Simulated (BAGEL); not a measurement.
**One shape, several levels: BH3Cl− (SMILES [H][B-]([H])([H])Cl)**

We compute a comparison of 4 runs (B3LYP/6-31G*, B3LYP/cc-pVTZ, PBE0/cc-pVTZ, RI-MP2/cc-pVTZ) of BH3Cl−. 

The results are computed with BAGEL 1.2.2.

5 further runs of the same task are left out: 4 that didn't finish, 1 set aside as unsound or not needed.

### 1 Starting point

The species is BH3Cl− (5 atoms), meant as a singlet with charge -1. SMILES: `[H][B-]([H])([H])Cl`. The coordinates come from a GFN2-xTB relaxation.

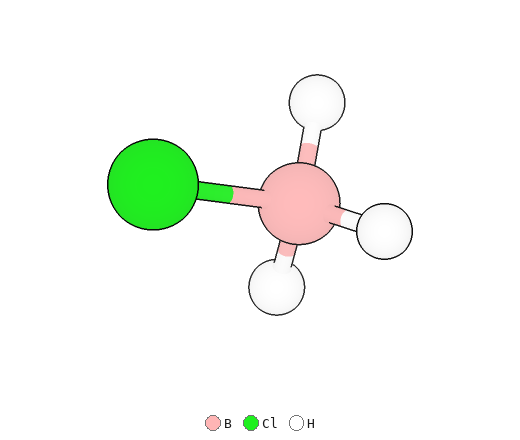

The structure, seen from a chosen angle (boron pink, chlorine green, hydrogen white).

### 2 The energy at B3LYP/6-31G(d) (density fitting with qzvpp-jkfit, spherical functions) (run 1)

input.json reads:

```json
{ "bagel": [

{
  "title": "molecule",
  "basis": "6-31gs.json",
  "df_basis": "qzvpp-jkfit",
  "angstrom": true,
  "geometry": [
    { "atom": "B", "xyz": [   -0.001280,    0.001630,   -0.167010 ] },
    { "atom": "Cl", "xyz": [    0.013600,   -0.021140,    1.707330 ] },
    { "atom": "H", "xyz": [    1.152300,    0.011380,   -0.522240 ] },
    { "atom": "H", "xyz": [   -0.586640,    1.005700,   -0.497000 ] },
    { "atom": "H", "xyz": [   -0.577980,   -0.997580,   -0.521080 ] }
  ]
},
{
  "title": "ks",
  "xc_func": "b3lyp",
  "charge": -1
},
{
  "title": "print",
  "file": "orbitals.molden",
  "orbitals": true
}

]}
```

The basis set 6-31G* is read from a file made from the Basis Set Exchange's data (not shown).

Command:

```
BAGEL_NUM_THREADS=1 BAGEL input.json > input.out
```

Output:

```text
* using 1 threads per process

  ===============================================================
  ===============================================================

  *** Geometry ***

  { "atom" : "B", "xyz" : [     -0.002419,      0.003080,     -0.315603 ] },
  { "atom" : "Cl", "xyz" : [      0.025700,     -0.039949,      3.226386 ] },
  { "atom" : "H", "xyz" : [      2.177531,      0.021505,     -0.986891 ] },
  { "atom" : "H", "xyz" : [     -1.108589,      1.900498,     -0.939194 ] },
  { "atom" : "H", "xyz" : [     -1.092224,     -1.885153,     -0.984698 ] },

  Number of auxiliary basis functions:      257

  Since a DF basis is specified, we compute 2- and 3-index integrals:
    o Being stored without compression. Storage requirement is 0.003 GB

  Number of basis functions:       38
  Number of electrons      :       25

    * METHOD: MOLECULE                             0.05

  *** Kohn-Sham DFT ***

    * Removing 7373 points whose weight is below 1.00e-10
    * Grid points: 67157

  === Nuclear Repulsion ===
    42.1397214381

       - DIIS with orbital gradients will be used.

  === KS iteration (b3lyp / 6-31gs.json) ===
      0       -462.77620417          0.09528771           0.09
      1       -465.81270493          0.19240118           0.07
      2       -463.69471034          0.13689708           0.06
      3       -474.86235486          0.16495303           0.06
      4       -476.74743918          0.16915884           0.07
      5       -478.65050022          0.15433161           0.06
      6       -482.81296503          0.13215007           0.06
      7       -481.26108026          0.13384010           0.06
      8       -467.04158773          0.13971623           0.06
      9       -480.31789360          0.13867547           0.07
     10       -477.89732044          0.15447866           0.06
     11       -479.22103002          0.14620058           0.06
     12       -483.07716598          0.12298830           0.06
     13       -480.17391235          0.13736150           0.06
     14       -474.91852935          0.25585551           0.07
     15       -486.20753382          0.05877132           0.06
     16       -486.89955647          0.00858193           0.06
     17       -486.91531370          0.00152096           0.06
     18       -486.91586861          0.00065530           0.06
     19       -486.91592592          0.00023704           0.06
     20       -486.91593453          0.00002032           0.06
     21       -486.91593461          0.00000588           0.06
     22       -486.91593462          0.00000065           0.06
     23       -486.91593462          0.00000015           0.07
     24       -486.91593462          0.00000003           0.06
     25       -486.91593462          0.00000001           0.06
    * SCF iteration converged.

    * Permanent dipole moment:
           (   -0.007860,     0.012735,    -0.947608) a.u.

    * METHOD: KS                                   1.87

    * METHOD: PRINT                                0.00

  ===============================================================
```

Run time: 2 s. Hardware: 1 thread of Arm Neoverse V1, shared host; peak memory 0.15 GiB.

### 3 The energy at B3LYP/cc-pVTZ (density fitting with qzvpp-jkfit) (run 2)

job.json reads:

```json
{ "bagel": [

{
  "title": "molecule",
  "basis": "cc-pvtz.json",
  "df_basis": "qzvpp-jkfit",
  "angstrom": "true",
  "geometry": [
    { "atom": "B", "xyz": [      -0.001280,       0.001630,      -0.167010 ] },
    { "atom": "Cl", "xyz": [       0.013600,      -0.021140,       1.707330 ] },
    { "atom": "H", "xyz": [       1.152300,       0.011380,      -0.522240 ] },
    { "atom": "H", "xyz": [      -0.586640,       1.005700,      -0.497000 ] },
    { "atom": "H", "xyz": [      -0.577980,      -0.997580,      -0.521080 ] }
  ]
},

{ "title": "ks", "xc_func": "b3lyp", "charge": -1 },

{ "title": "print", "file": "orbitals.molden", "orbitals": "true" }

]}
```

The basis set cc-pVTZ is read from a file made from the Basis Set Exchange's data (not shown).

Command:

```
BAGEL_NUM_THREADS=1 BAGEL job.json > job.out
```

Output:

```text
* using 1 threads per process

  ===============================================================
  ===============================================================

  *** Geometry ***

  { "atom" : "B", "xyz" : [     -0.002419,      0.003080,     -0.315603 ] },
  { "atom" : "Cl", "xyz" : [      0.025700,     -0.039949,      3.226386 ] },
  { "atom" : "H", "xyz" : [      2.177531,      0.021505,     -0.986891 ] },
  { "atom" : "H", "xyz" : [     -1.108589,      1.900498,     -0.939194 ] },
  { "atom" : "H", "xyz" : [     -1.092224,     -1.885153,     -0.984698 ] },

  Number of auxiliary basis functions:      257

  Since a DF basis is specified, we compute 2- and 3-index integrals:
    o Being stored without compression. Storage requirement is 0.023 GB

  Number of basis functions:      106
  Number of electrons      :       25

    * METHOD: MOLECULE                             0.09

  *** Kohn-Sham DFT ***

    * Removing 7373 points whose weight is below 1.00e-10
    * Grid points: 67157

  === Nuclear Repulsion ===
    42.1397214381

       - DIIS with orbital gradients will be used.

  === KS iteration (b3lyp / cc-pvtz.json) ===
      0       -438.77560264          0.08371795           0.20
      1       -353.63190352          0.23688782           0.21
      2       -409.42860065          0.09956652           0.21
      3       -461.53808603          0.12364769           0.21
      4       -472.22546059          0.11528201           0.21
      5       -470.53288942          0.11828833           0.21
      6       -470.53221942          0.11829091           0.21
      7       -471.98734722          0.11038256           0.21
      8       -461.94098875          0.11416891           0.21
      9       -486.31096192          0.03989383           0.21
     10       -486.61238956          0.02513042           0.21
     11       -486.73142327          0.02473200           0.21
     12       -486.86380053          0.01508274           0.21
     13       -486.97399488          0.00261902           0.21
     14       -486.97741417          0.00087427           0.21
     15       -486.97768558          0.00005972           0.21
     16       -486.97768724          0.00000983           0.21
     17       -486.97768729          0.00000545           0.21
     18       -486.97768730          0.00000053           0.21
     19       -486.97768730          0.00000048           0.21
     20       -486.97768730          0.00000005           0.21
     21       -486.97768730          0.00000002           0.20
     22       -486.97768730          0.00000000           0.20
    * SCF iteration converged.

    * Permanent dipole moment:
           (   -0.008493,     0.013725,    -1.026999) a.u.

    * METHOD: KS                                   5.16

    * METHOD: PRINT                                0.03

  ===============================================================
```

It took 5.4 s on 1 thread of Arm Neoverse V1, shared host; peak memory 0.33 GiB.

### 4 A single-point energy at PBE0/cc-pVTZ (density fitting with qzvpp-jkfit) (run 3)

input.json reads:

```json
{ "bagel": [

{
  "title": "molecule",
  "basis": "cc-pvtz.json",
  "df_basis": "qzvpp-jkfit",
  "angstrom": true,
  "geometry": [
    { "atom": "B", "xyz": [      -0.001280,       0.001630,      -0.167010 ] },
    { "atom": "Cl", "xyz": [       0.013600,      -0.021140,       1.707330 ] },
    { "atom": "H", "xyz": [       1.152300,       0.011380,      -0.522240 ] },
    { "atom": "H", "xyz": [      -0.586640,       1.005700,      -0.497000 ] },
    { "atom": "H", "xyz": [      -0.577980,      -0.997580,      -0.521080 ] }
  ]
},

{
  "title": "ks",
  "xc_func": "pbe0",
  "charge": -1
},

{
  "title": "print",
  "file": "orbitals.molden",
  "orbitals": true
}

]}
```

The basis set cc-pVTZ is read from a file made from the Basis Set Exchange's data (not shown).

Command:

```
BAGEL_NUM_THREADS=1 BAGEL input.json > input.out
```

Output:

```text
* using 1 threads per process

  ===============================================================
  ===============================================================

  *** Geometry ***

  { "atom" : "B", "xyz" : [     -0.002419,      0.003080,     -0.315603 ] },
  { "atom" : "Cl", "xyz" : [      0.025700,     -0.039949,      3.226386 ] },
  { "atom" : "H", "xyz" : [      2.177531,      0.021505,     -0.986891 ] },
  { "atom" : "H", "xyz" : [     -1.108589,      1.900498,     -0.939194 ] },
  { "atom" : "H", "xyz" : [     -1.092224,     -1.885153,     -0.984698 ] },

  Number of auxiliary basis functions:      257

  Since a DF basis is specified, we compute 2- and 3-index integrals:
    o Being stored without compression. Storage requirement is 0.023 GB

  Number of basis functions:      106
  Number of electrons      :       25

    * METHOD: MOLECULE                             0.09

  *** Kohn-Sham DFT ***

    * Removing 7373 points whose weight is below 1.00e-10
    * Grid points: 67157

  === Nuclear Repulsion ===
    42.1397214381

       - DIIS with orbital gradients will be used.

  === KS iteration (pbe0 / cc-pvtz.json) ===
      0       -438.63126793          0.08351723           0.20
      1       -354.34180686          0.23515877           0.20
      2       -409.24241930          0.09900015           0.21
      3       -461.09204600          0.12393830           0.21
      4       -471.86404588          0.11391055           0.20
      5       -470.23333209          0.11793416           0.20
      6       -470.26191152          0.11780970           0.20
      7       -471.81295397          0.11005403           0.20
      8       -462.14071430          0.11302963           0.21
      9       -486.19171568          0.03623284           0.21
     10       -486.50218171          0.02119670           0.20
     11       -486.58870752          0.02021210           0.21
     12       -486.69838216          0.01056607           0.21
     13       -486.75571155          0.00182957           0.20
     14       -486.75747356          0.00046426           0.21
     15       -486.75755291          0.00008019           0.21
     16       -486.75755578          0.00000950           0.21
     17       -486.75755582          0.00000455           0.20
     18       -486.75755583          0.00000047           0.20
     19       -486.75755583          0.00000036           0.20
     20       -486.75755583          0.00000006           0.20
     21       -486.75755583          0.00000001           0.21
     22       -486.75755583          0.00000000           0.21
    * SCF iteration converged.

    * Permanent dipole moment:
           (   -0.008477,     0.013667,    -1.025649) a.u.

    * METHOD: KS                                   5.07

    * METHOD: PRINT                                0.03

  ===============================================================
```

Run time: 5.4 s. Hardware: 1 thread of Arm Neoverse V1, shared host; peak memory 0.33 GiB.

### 5 The energy at RI-MP2/cc-pVTZ (density fitting with qzvpp-jkfit) (run 4)

Changes to job.json since step 3:

```diff
@@ -6,3 +6,3 @@
   "df_basis": "qzvpp-jkfit",
-  "angstrom": "true",
+  "angstrom": true,
   "geometry": [
@@ -16,5 +16,5 @@
 
-{ "title": "ks", "xc_func": "b3lyp", "charge": -1 },
+{ "title": "hf", "charge": -1 },
 
-{ "title": "print", "file": "orbitals.molden", "orbitals": "true" }
+{ "title": "mp2", "charge": -1, "ncore": 6 }
```

The basis set cc-pVTZ is read from a file made from the Basis Set Exchange's data (not shown).

Command:

```
BAGEL_NUM_THREADS=1 BAGEL job.json > job.out
```

Output:

```text
* using 1 threads per process

  ===============================================================
  ===============================================================

  *** Geometry ***

  { "atom" : "B", "xyz" : [     -0.002419,      0.003080,     -0.315603 ] },
  { "atom" : "Cl", "xyz" : [      0.025700,     -0.039949,      3.226386 ] },
  { "atom" : "H", "xyz" : [      2.177531,      0.021505,     -0.986891 ] },
  { "atom" : "H", "xyz" : [     -1.108589,      1.900498,     -0.939194 ] },
  { "atom" : "H", "xyz" : [     -1.092224,     -1.885153,     -0.984698 ] },

  Number of auxiliary basis functions:      257

  Since a DF basis is specified, we compute 2- and 3-index integrals:
    o Being stored without compression. Storage requirement is 0.023 GB

  Number of basis functions:      106
  Number of electrons      :       25

    * METHOD: MOLECULE                             0.09

  *** RHF ***

  === Nuclear Repulsion ===
    42.1397214381

      * DIIS with orbital gradients will be used.

  === RHF iteration (cc-pvtz.json) ===
      0       -485.93041883          0.01443016           0.02
      1       -485.99269851          0.00419428           0.02
      2       -485.99965920          0.00138026           0.02
      3       -486.00030617          0.00018125           0.02
      4       -486.00032755          0.00004474           0.02
      5       -486.00032901          0.00001264           0.02
      6       -486.00032911          0.00000343           0.02
      7       -486.00032912          0.00000076           0.02
      8       -486.00032912          0.00000020           0.02
      9       -486.00032912          0.00000007           0.02
     10       -486.00032912          0.00000002           0.02
     11       -486.00032912          0.00000000           0.02
    * SCF iteration converged.

    * Permanent dipole moment:
           (   -0.008078,     0.013187,    -0.967426) a.u.

    * METHOD: HF                                   0.37

  *** RHF ***

  === Nuclear Repulsion ===
    42.1397214381

      * DIIS with orbital gradients will be used.

  === RHF iteration (cc-pvtz.json) ===
      0       -486.00032912          0.00000000           0.02
    * SCF iteration converged.

    * Permanent dipole moment:
           (   -0.008078,     0.013187,    -0.967426) a.u.

  === DF-MP2 calculation ===

    * freezing 6 orbitals
    * 3-index integral transformation done
    * assembly done

      MP2 correlation energy:   -0.3381942983      0.01

      MP2 total energy:       -486.3385234197

    * METHOD: MP2                                  0.07

  ===============================================================
```

Wall time 0.64 s (1 thread of Arm Neoverse V1, shared host).

### 6 All runs side by side

| run | level | frozen core orbitals | energy (Eh) | HOMO energy (eV) | LUMO energy (eV) | HOMO–LUMO gap (eV) | wall time |
| --- | --- | --- | --- | --- | --- | --- | --- |
| 1 | B3LYP/6-31G* (density fitting with qzvpp-jkfit, spherical functions) | – | -486.915935 | -1.05 | 8.74 | 9.79 | 2 s |
| 2 | B3LYP/cc-pVTZ (density fitting with qzvpp-jkfit) | – | -486.977687 | -1.45 | 6.92 | 8.37 | 5.4 s |
| 3 | PBE0/cc-pVTZ (density fitting with qzvpp-jkfit) | – | -486.757556 | -1.67 | 7.20 | 8.87 | 5.4 s |
| 4 | RI-MP2/cc-pVTZ (density fitting with qzvpp-jkfit) | 6 | -486.338523 | – | – | – | 0.64 s |

### 7 Outcome

```
                                          quantity          value
                               run 4: total energy  -486.33852 Eh
run 4: correlation energy (6 core orbitals frozen)     -338.2 mEh
```

In words: Over runs 1, 2, 3 the HOMO–LUMO gap runs from 8.37 eV (B3LYP/cc-pVTZ) to 9.79 eV (B3LYP/6-31G*). The empty levels of an anion lie above zero and hang on the basis. Totals of different functionals can't be ranked against each other. All runs together took 14 s, the longest 5.4 s.
